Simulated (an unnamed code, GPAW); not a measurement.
# A Rh chain with a Se atom bridging one bond: relaxation, then transmission at several levels

How well does a Rh chain with a Se atom bridging one bond conduct once its atoms have relaxed, and how much do cheaper levels lose?

Method: unnamed-code plane waves; relaxation of the junction with the lead ends held; PAW set soft_1, in the first sound run; inputs show where later runs differ, in GPAW 26.7.0 and the unnamed code.

## 1. The starting structure

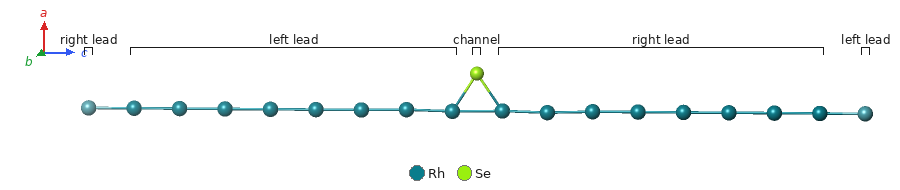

The cell as given, from the side, with the c axis across the page (rhodium blue, selenium green). Some periodic images of atoms are drawn too.

The cell holds 17 atoms: 16 Rh and 1 Se. Its edges and angles: a = 9.000 Å, b = 9.000 Å, c = 37.000 Å, α = 90.0°, β = 90.0°, γ = 90.0°. Regions: left lead, 8 atoms (8 Rh); channel, 1 atom (1 Se); right lead, 8 atoms (8 Rh). Vacuum lies along a and b. The structure is stacked along c, and the current runs across the ab planes.

## 2. Relaxing the atoms

Transmission follows bond lengths closely, so the atoms between the held lead ends are relaxed first, from a slightly shaken start that lets symmetry break.

input.yaml

```yaml
crystal:
  lattice:
    - [9.0, 0.0, 0.0]
    - [0.0, 9.0, 0.0]
    - [0.0, 0.0, 37.0]
  atoms:
    - { symbol: Rh, position: [0.5, 0.5, 0.0310810811] }
    - { symbol: Rh, position: [0.5, 0.5, 0.0932432432] }
    - { symbol: Rh, position: [0.5, 0.5, 0.1554054054] }
    - { symbol: Rh, position: [0.5, 0.5, 0.2175675676] }
    - { symbol: Rh, position: [0.5, 0.5, 0.2797297297] }
    - { symbol: Rh, position: [0.5, 0.5, 0.3418918919] }
    - { symbol: Rh, position: [0.5036708748, 0.5011281043, 0.4036162393] }
    - { symbol: Rh, position: [0.4957991938, 0.4936845958, 0.4662313283] }
    - { symbol: Se, position: [0.7085936577, 0.4970928135, 0.4998200247] }
    - { symbol: Rh, position: [0.4998271799, 0.4924107239, 0.5345339026] }
    - { symbol: Rh, position: [0.493243848, 0.506198747, 0.596424785] }
    - { symbol: Rh, position: [0.5, 0.5, 0.6581081081] }
    - { symbol: Rh, position: [0.5, 0.5, 0.7202702703] }
    - { symbol: Rh, position: [0.5, 0.5, 0.7824324324] }
    - { symbol: Rh, position: [0.5, 0.5, 0.8445945946] }
    - { symbol: Rh, position: [0.5, 0.5, 0.9067567568] }
    - { symbol: Rh, position: [0.5, 0.5, 0.9689189189] }
kpoints:
  mp_grid: { grid: [1, 1, 2] }
hamiltonian:
  xc: pbe
  pseudopotentials: { kind: paw, paw: { folder: soft_1 } }
scf:
  occupations: { method: fermi_dirac, width: 0.1 }
relax:
  f_tol: 0.03
  max_steps: 80
  constraints: [{ sites: [0, 1, 2, 3, 4, 5, 11, 12, 13, 14, 15, 16] }]
```

Launch:

```sh
dft run input.yaml --threads 4 --pin off --max-ram 8192MiB --backend cpu --events-out ev --progress --plain --runs-dir out
```

Numbers of over 12 decimals in the logs are rounded to 6 here.

Log:

```text
Engine: dft, aarch64-unknown-linux-gnu
Pseudopotentials: kind: paw
Pseudopotential: Rh, paw, valence charge 17, recommended cutoff 420 eV (normal), soft_1/Rh.paw
Pseudopotential: Se, paw, valence charge 16, recommended cutoff 420 eV (normal), soft_1/Se.paw
Functional definition: PBE
  parameter kappa = 0.804
  parameter beta = 0.066725
  exchange = pbe_x(kappa = kappa, mu = beta*pi^2/3)
  correlation = pbe_c(beta = beta)
Crystal: 17 atoms, lattice volume = 2997.000 Å³
Basis set: ecut = 420 eV, 58559 PW (Γ), exchange–correlation on 128×128×500 points (8 copies of the dense FFT grid, shifted against one another)
Bands: 173, of which v1, the nominal top of the filled ones, is band 144 counted from 1 (143 counted from 0)
Symmetry: 1 space group operations
Space group: P1 (ITA 1), of the structure as read, at distance tolerance 1.4e-4 Å
k-points: 2
Non-local potential: Rh, projectors of the file, l = 0: 3, l = 1: 2, l = 2: 2, l = 3: 1
Non-local potential: Se, projectors of the file, l = 0: 2, l = 1: 2, l = 2: 3, l = 3: 1
PAW form: soft (Blöchl's): semilocal exchange-correlation on the pseudo side does not see the compensation charge
PAW one-centre angular grid: Rh, 590 points (default); XC on 64 Gauss nodes
PAW one-centre angular grid: Se, 590 points (default); XC on 64 Gauss nodes
Initial density: superposition of atomic densities (neutral atoms: chi_scale 0, normalization atom)
Initial wavefunctions: pseudopotential atomic-orbital guess
Functional: x = pbe(κ = 0.804, μ = 0.219515), c = pbe(β = 0.066725)
iter 1 solved again at ethr=2.89e-3 eV; its pass at ethr=3.10e-3 eV (dr2=8.31e0 eV) is discarded
SCF iter   1: F=—  HF=-107868.845221 eV  |F-HF|=—  |Δ(HF+E_count)|=         —  Δρ=2.47e-2  dr2=8.34e0  ethr=2.89e-3  ⟨swp⟩=1.5  Hψ=1671  notcnv=0
preconditioner: auto → LDOS  [metal: Δε(μ)=0.065 eV  Ē_g=3.559 eV  σ=0.100 eV  W_gap=0.16  n_scr=328 (ndim 8)  ℏωp=8.3 eV  f_vac=0.745  D(μ)=29.39/eV (n_scr^D=110)  β→1.0]
SCF iter   2: F=—  HF=-107867.773456 eV  |F-HF|=—  |Δ(HF+E_count)|=    1.07e0  Δρ=1.86e-2  dr2=1.06e1  ethr=2.89e-3  ⟨swp⟩=3.0  Hψ=722  notcnv=0
SCF iter   3: F=—  HF=-107866.358772 eV  |F-HF|=—  |Δ(HF+E_count)|=    1.41e0  Δρ=2.51e-3  dr2=1.63e-1  ethr=2.89e-3  ⟨swp⟩=2.0  Hψ=600  notcnv=0  defer=6
SCF iter   4: F=—  HF=-107866.341414 eV  |F-HF|=—  |Δ(HF+E_count)|=   1.74e-2  Δρ=1.05e-3  dr2=4.16e-2  ethr=5.67e-5  ⟨swp⟩=2.0  Hψ=622  notcnv=0  defer=6
SCF iter   5: F=—  HF=-107866.339086 eV  |F-HF|=—  |Δ(HF+E_count)|=   2.33e-3  Δρ=3.19e-4  dr2=6.73e-3  ethr=1.44e-5  ⟨swp⟩=3.0  Hψ=550  notcnv=0  defer=6
SCF iter   6: F=—  HF=-107866.339933 eV  |F-HF|=—  |Δ(HF+E_count)|=   8.47e-4  Δρ=1.82e-4  dr2=2.08e-3  ethr=2.34e-6  ⟨swp⟩=2.0  Hψ=357  notcnv=0  defer=6
SCF iter   7: F=—  HF=-107866.339858 eV  |F-HF|=—  |Δ(HF+E_count)|=   7.52e-5  Δρ=5.64e-5  dr2=1.85e-4  ethr=7.23e-7  ⟨swp⟩=2.5  Hψ=535  notcnv=0  defer=6
SCF iter   8: F=—  HF=-107866.339856 eV  |F-HF|=—  |Δ(HF+E_count)|=   1.98e-6  Δρ=2.30e-5  dr2=3.16e-5  ethr=6.42e-8  ⟨swp⟩=1.0  Hψ=340  notcnv=0  defer=6
SCF iter   9: F=-107866.339855 eV  HF=-107866.339859 eV  |F-HF|=4.12e-6  |Δ(HF+E_count)|=   3.35e-6  Δρ=8.59e-6  dr2=5.15e-6  ethr=7.81e-9  ⟨swp⟩=3.5  Hψ=921  notcnv=0
SCF 1 converged in 9 iterations: F = -107866.339855 eV  dr2 = 5.15e-6
  greatest PAW one-centre occupation: 1.000 electrons in one spin orbital (limit 2), on the Se atom at site 8 (counted from 0), in its partial waves of l = 2
relax step   1: F+E_penalty+E_count = -107866.33985502 eV  Δ(F+E_penalty+E_count) = +0.000e0 eV  max|allowed force component| = 6.604e-1 eV/Å  Δτ_max = 0.0000 Å  (9 SCF iters, dr2 threshold 2.25e-5 eV, accepted)
Initial density: handed on by an earlier stage of this run
Initial wavefunctions: those handed on with the density
iter 1 solved again at ethr=4.49e-5 eV; its pass at ethr=3.10e-3 eV (dr2=1.29e-1 eV) is discarded
SCF iter   1: F=—  HF=-107866.409650 eV  |F-HF|=—  |Δ(HF+E_count)|=         —  Δρ=2.21e-3  dr2=1.39e-1  ethr=4.49e-5  ⟨swp⟩=1.5  Hψ=855  notcnv=0  defer=6
preconditioner: auto → LDOS  [metal: Δε(μ)=0.037 eV  Ē_g=3.527 eV  σ=0.100 eV  W_gap=0.09  n_scr=328 (ndim 8)  ℏωp=8.3 eV  f_vac=0.765  D(μ)=46.18/eV (n_scr^D=246)  β→1.0]
SCF iter   2: F=—  HF=-107866.404459 eV  |F-HF|=—  |Δ(HF+E_count)|=   5.19e-3  Δρ=1.22e-3  dr2=4.40e-2  ethr=4.49e-5  ⟨swp⟩=2.0  Hψ=556  notcnv=0  defer=6
SCF iter   3: F=—  HF=-107866.398308 eV  |F-HF|=—  |Δ(HF+E_count)|=   6.15e-3  Δρ=4.29e-4  dr2=7.76e-3  ethr=1.53e-5  ⟨swp⟩=2.0  Hψ=592  notcnv=0  defer=6
SCF iter   4: F=—  HF=-107866.398061 eV  |F-HF|=—  |Δ(HF+E_count)|=   2.46e-4  Δρ=1.10e-4  dr2=5.89e-4  ethr=2.70e-6  ⟨swp⟩=1.0  Hψ=340  notcnv=0  defer=6
SCF iter   5: F=—  HF=-107866.398046 eV  |F-HF|=—  |Δ(HF+E_count)|=   1.56e-5  Δρ=4.65e-5  dr2=1.48e-4  ethr=2.05e-7  ⟨swp⟩=2.0  Hψ=392  notcnv=0  defer=6
SCF iter   6: F=-107866.398040 eV  HF=-107866.398050 eV  |F-HF|=9.23e-6  |Δ(HF+E_count)|=   3.87e-6  Δρ=1.58e-5  dr2=1.20e-5  ethr=9.47e-9  ⟨swp⟩=3.0  Hψ=1152  notcnv=0
SCF 2 converged in 6 iterations: F = -107866.398040 eV  dr2 = 1.20e-5
relax step   2: F+E_penalty+E_count = -107866.39804047 eV  Δ(F+E_penalty+E_count) = -5.819e-2 eV  max|allowed force component| = 2.494e-1 eV/Å  Δτ_max = 0.0513 Å  (6 SCF iters, dr2 threshold 2.73e-5 eV, accepted)
iter 1 solved again at ethr=2.93e-4 eV; its pass at ethr=3.10e-3 eV (dr2=8.45e-1 eV) is discarded
SCF iter   1: F=—  HF=-107866.585677 eV  |F-HF|=—  |Δ(HF+E_count)|=         —  Δρ=5.64e-3  dr2=8.41e-1  ethr=2.93e-4  ⟨swp⟩=1.0  Hψ=1316  notcnv=0  defer=6
preconditioner: auto → LDOS  [metal: Δε(μ)=0.043 eV  Ē_g=3.511 eV  σ=0.100 eV  W_gap=0.11  n_scr=328 (ndim 8)  ℏωp=8.3 eV  f_vac=0.765  D(μ)=45.30/eV (n_scr^D=246)  β→1.0]
SCF iter   2: F=—  HF=-107866.533847 eV  |F-HF|=—  |Δ(HF+E_count)|=   5.18e-2  Δρ=3.14e-3  dr2=2.46e-1  ethr=2.92e-4  ⟨swp⟩=2.0  Hψ=638  notcnv=0  defer=6
SCF iter   3: F=—  HF=-107866.476695 eV  |F-HF|=—  |Δ(HF+E_count)|=   5.72e-2  Δρ=1.06e-3  dr2=5.21e-2  ethr=8.54e-5  ⟨swp⟩=2.5  Hψ=655  notcnv=0  defer=6
SCF iter   4: F=—  HF=-107866.471860 eV  |F-HF|=—  |Δ(HF+E_count)|=   4.84e-3  Δρ=4.01e-4  dr2=9.47e-3  ethr=1.81e-5  ⟨swp⟩=2.0  Hψ=436  notcnv=0  defer=6
SCF iter   5: F=—  HF=-107866.471127 eV  |F-HF|=—  |Δ(HF+E_count)|=   7.33e-4  Δρ=1.87e-4  dr2=2.31e-3  ethr=3.29e-6  ⟨swp⟩=1.0  Hψ=340  notcnv=0  defer=6
SCF iter   6: F=—  HF=-107866.471418 eV  |F-HF|=—  |Δ(HF+E_count)|=   2.90e-4  Δρ=6.33e-5  dr2=2.47e-4  ethr=8.03e-7  ⟨swp⟩=2.0  Hψ=477  notcnv=0  defer=6
SCF iter   7: F=—  HF=-107866.471398 eV  |F-HF|=—  |Δ(HF+E_count)|=   1.99e-5  Δρ=2.32e-5  dr2=3.03e-5  ethr=8.56e-8  ⟨swp⟩=2.5  Hψ=493  notcnv=0  defer=6
SCF iter   8: F=—  HF=-107866.471400 eV  |F-HF|=—  |Δ(HF+E_count)|=   2.06e-6  Δρ=7.92e-6  dr2=4.17e-6  ethr=1.05e-8  ⟨swp⟩=2.0  Hψ=456  notcnv=0  defer=6
SCF iter   9: F=-107866.471400 eV  HF=-107866.471400 eV  |F-HF|=7.13e-7  |Δ(HF+E_count)|=   8.00e-7  Δρ=4.04e-6  dr2=9.15e-7  ethr=1.35e-9  ⟨swp⟩=4.0  Hψ=976  notcnv=0
SCF 3 converged in 9 iterations: F = -107866.471400 eV  dr2 = 9.15e-7
relax step   3: F+E_penalty+E_count = -107866.47139978 eV  Δ(F+E_penalty+E_count) = -7.336e-2 eV  max|allowed force component| = 4.984e-1 eV/Å  Δτ_max = 0.1979 Å  (9 SCF iters, dr2 threshold 3.89e-6 eV, accepted)
[...]
relax step   4: F+E_penalty+E_count = -107866.52875063 eV  Δ(F+E_penalty+E_count) = -5.735e-2 eV  max|allowed force component| = 4.223e-1 eV/Å  Δτ_max = 0.1957 Å  (8 SCF iters, dr2 threshold 3.54e-5 eV, accepted)
[...]
relax step   5: F+E_penalty+E_count = -107866.57780271 eV  Δ(F+E_penalty+E_count) = -4.905e-2 eV  max|allowed force component| = 2.994e-1 eV/Å  Δτ_max = 0.2000 Å  (7 SCF iters, dr2 threshold 1.00e-4 eV, accepted)
[...]
relax step   6: F+E_penalty+E_count = -107866.59824770 eV  Δ(F+E_penalty+E_count) = -2.044e-2 eV  max|allowed force component| = 2.829e-1 eV/Å  Δτ_max = 0.1969 Å  (7 SCF iters, dr2 threshold 4.50e-5 eV, accepted)
[...]
relax step   7: F+E_penalty+E_count = -107866.62335377 eV  Δ(F+E_penalty+E_count) = -2.511e-2 eV  max|allowed force component| = 4.945e-2 eV/Å  Δτ_max = 0.2000 Å  (7 SCF iters, dr2 threshold 4.02e-5 eV, accepted)
[...]
relax step   8: F+E_penalty+E_count = -107866.62564174 eV  Δ(F+E_penalty+E_count) = -2.288e-3 eV  max|allowed force component| = 9.083e-2 eV/Å  Δτ_max = 0.1023 Å  (9 SCF iters, accepted)
SCF iter   1: F=—  HF=-107866.626857 eV  |F-HF|=—  |Δ(HF+E_count)|=         —  Δρ=5.71e-4  dr2=1.52e-2  ethr=2.74e-5  ⟨swp⟩=3.0  Hψ=646  notcnv=0  defer=5
preconditioner: auto → LDOS  [metal: Δε(μ)=0.056 eV  Ē_g=3.481 eV  σ=0.100 eV  W_gap=0.14  n_scr=328 (ndim 8)  ℏωp=8.3 eV  f_vac=0.764  D(μ)=46.30/eV (n_scr^D=246)  β→1.0]
SCF iter   2: F=—  HF=-107866.626191 eV  |F-HF|=—  |Δ(HF+E_count)|=   6.67e-4  Δρ=2.45e-4  dr2=1.85e-3  ethr=5.28e-6  ⟨swp⟩=2.5  Hψ=585  notcnv=0  defer=5
SCF iter   3: F=—  HF=-107866.625974 eV  |F-HF|=—  |Δ(HF+E_count)|=   2.17e-4  Δρ=1.27e-4  dr2=8.14e-4  ethr=6.44e-7  ⟨swp⟩=2.0  Hψ=612  notcnv=0  defer=5
SCF iter   4: F=—  HF=-107866.625906 eV  |F-HF|=—  |Δ(HF+E_count)|=   6.83e-5  Δρ=4.46e-5  dr2=9.04e-5  ethr=2.83e-7  ⟨swp⟩=2.0  Hψ=485  notcnv=0  defer=5
SCF iter   5: F=—  HF=-107866.626253 eV  |F-HF|=—  |Δ(HF+E_count)|=   3.48e-4  Δρ=1.63e-5  dr2=1.28e-5  ethr=3.14e-8  ⟨swp⟩=2.0  Hψ=485  notcnv=0  defer=5
SCF iter   6: F=—  HF=-107866.626252 eV  |F-HF|=—  |Δ(HF+E_count)|=   8.66e-7  Δρ=5.68e-6  dr2=2.12e-6  ethr=4.45e-9  ⟨swp⟩=2.0  Hψ=438  notcnv=0  defer=5
SCF iter   7: F=—  HF=-107866.626252 eV  |F-HF|=—  |Δ(HF+E_count)|=   2.95e-8  Δρ=2.17e-6  dr2=2.36e-7  ethr=7.35e-10  ⟨swp⟩=2.0  Hψ=431  notcnv=0  defer=5
SCF iter   8: F=-107866.626252 eV  HF=-107866.626252 eV  |F-HF|=3.54e-8  |Δ(HF+E_count)|=   1.17e-8  Δρ=9.81e-7  dr2=5.47e-8  ethr=3.47e-11  ⟨swp⟩=4.0  Hψ=1094  notcnv=0
SCF 9 converged in 8 iterations: F = -107866.626252 eV  dr2 = 5.47e-8
relax step   9: F+E_penalty+E_count = -107866.62625241 eV  Δ(F+E_penalty+E_count) = -6.107e-4 eV  max|allowed force component| = 1.391e-2 eV/Å  Δτ_max = 0.0263 Å  (8 SCF iters, accepted)
SCF converged after 8 iterations
Free energy (F): -107866.626252 eV
Harris-Foulkes:  -107866.626252 eV  (|F-HF|=3.54e-8)
Internal energy: -107865.092185 eV  (E = F + TS)
E sigma→0 (E₀):  -107865.859219 eV
Entropy (-TS):   -1.534068 eV (-90.239 meV/atom)
Fermi energy:    -3.089395 eV
--- Per-component energies (eV) ---
  E_band       = -8518.792346
  E_kinetic    = 8677.020539
  E_local      = -100518.054586  (includes V_loc(G=0)·N_el)
  E_nonlocal   = 4502.324939
  E_hartree    = 43861.626295
  E_xc         = -3247.768970
  E_vxc        = -4048.797749  (∫ρ·V_xc dr)
  E_paw        = -59814.560933  (= ΣΔE_a)
  E_vpaw       = -4854.540563  (= ΣTr[D̂ρ^β])
  E_aug_tail   = 0.001077  (compensation charges beyond the density's cutoff)
  E_ewald      = -1325.680546
  E_smearing   = -1.534068  (= −TS)
  E_closure    = 0.000000  (closes the sum)
  Σ components = -107866.626252   (vs F -107866.626252, Δ=0.00e0)
--- Forces (eV/Å), atoms counted from 1 ---
  atom   1  Rh     0.00086684    -0.00636857     0.07516646
  atom   2  Rh     0.00456915     0.00407946     0.00880150
  atom   3  Rh    -0.00174572    -0.00213298    -0.07289013
  atom   4  Rh    -0.03952658     0.03411614    -0.12703007
  atom   5  Rh     0.11946711    -0.08760031     0.46843339
  atom   6  Rh    -0.08284511     0.07845569    -0.25392790
  atom   7  Rh    -0.00126609    -0.00159157     0.00047828
  atom   8  Rh     0.00588157    -0.00095754    -0.00104940
  atom   9  Se    -0.01391071     0.00009814    -0.00012340
  atom  10  Rh     0.00593565     0.00154546    -0.00081518
  atom  11  Rh    -0.00116788    -0.00086141    -0.00034968
  atom  12  Rh    -0.06972156    -0.09036174     0.25881398
  atom  13  Rh     0.10390186     0.10672948    -0.46982614
  atom  14  Rh    -0.03343834    -0.04032946     0.12478415
  atom  15  Rh    -0.00214389     0.00185417     0.07295463
  atom  16  Rh     0.00532710    -0.00317575    -0.00791709
  atom  17  Rh    -0.00028845     0.00649180    -0.07550329
  max |Σ_I F_I| component: 1.05e-4 eV/Å
--- Relaxed structure (9 steps of the walk, 9 accepted, 0 SCFs on fresh bases) ---
  F+E_penalty+E_count = -107866.62625241 eV   max|allowed force component| = 1.391e-2 eV/Å
  atoms:
    - { symbol: Rh, position: [0.5, 0.5, 0.0310810811] }
    - { symbol: Rh, position: [0.5, 0.5, 0.0932432432] }
    - { symbol: Rh, position: [0.5, 0.5, 0.1554054054] }
    - { symbol: Rh, position: [0.5, 0.5, 0.217568] }
    - { symbol: Rh, position: [0.5, 0.5, 0.2797297297] }
    - { symbol: Rh, position: [0.5, 0.5, 0.3418918919] }
    - { symbol: Rh, position: [0.559418, 0.455057, 0.400506] }
    - { symbol: Rh, position: [0.490622, 0.537550, 0.458741] }
    - { symbol: Se, position: [0.675171, 0.513331, 0.500061] }
    - { symbol: Rh, position: [0.496377, 0.461989, 0.541404] }
    - { symbol: Rh, position: [0.551747, 0.554871, 0.599554] }
    - { symbol: Rh, position: [0.5, 0.5, 0.6581081081] }
    - { symbol: Rh, position: [0.5, 0.5, 0.7202702703] }
    - { symbol: Rh, position: [0.5, 0.5, 0.782432] }
    - { symbol: Rh, position: [0.5, 0.5, 0.844595] }
    - { symbol: Rh, position: [0.5, 0.5, 0.9067567568] }
    - { symbol: Rh, position: [0.5, 0.5, 0.968919] }
```

It took 2.5 min on 4 threads of Arm Neoverse V1, shared host; peak memory 4.5 GiB.

The steps of the relaxation:

```
step  energy less that of the first step (eV)  largest force component (eV/Å)
   1                                   0.0000                          0.6604
   2                                  -0.0582                          0.2494
   3                                  -0.1315                          0.4984
   4                                  -0.1889                          0.4223
   5                                  -0.2379                          0.2994
   6                                  -0.2584                          0.2829
   7                                  -0.2835                          0.0494
   8                                  -0.2858                          0.0908
   9                                  -0.2864                          0.0139
```

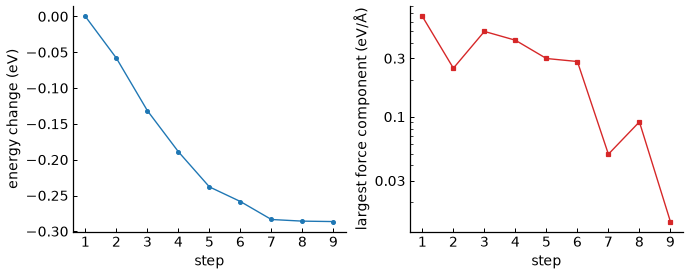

Energy and largest force along the relaxation.

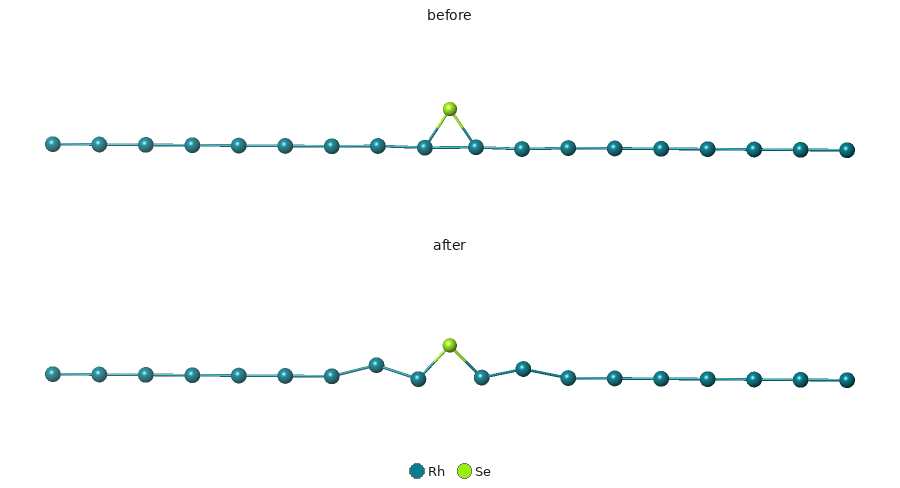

The structure before and after the relaxation, drawn at the same scale.

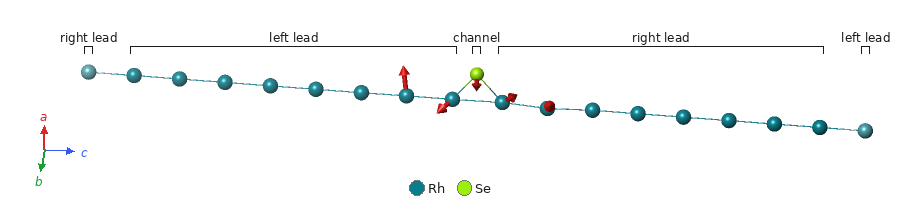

Displacements in the relaxation, exaggerated; the longest in the cell stands for 0.69 Å. Some periodic images of atoms are drawn too.

The atoms that moved most (Å):

```
atom      dx      dy      dz  length
Rh11   0.527   0.438   0.116   0.695
 Rh7   0.502  -0.415  -0.115   0.661
 Rh8  -0.047   0.395  -0.277   0.485
Rh10  -0.031  -0.274   0.254   0.375
 Se9  -0.301   0.146   0.009   0.335
```

This step gave:

| Quantity | Value |
| --- | --- |
| free energy | -107866.6263 eV |
| smearing term TS | 1.534 eV |
| symmetry operations | 1 |

The relaxation lowered the energy of the cell by 0.286 eV.

(Part 1 of 4 ends here.)

[Logs are printed without paths, hosts, clocks, repeated set-up lines and the standing remarks that a program may print on its own settings, such as how far it seeks lower states.]

[Hosts, paths, dates, database ids (printed as entryN), source tags and the programs' standing remarks are cut or masked in the printed files.]
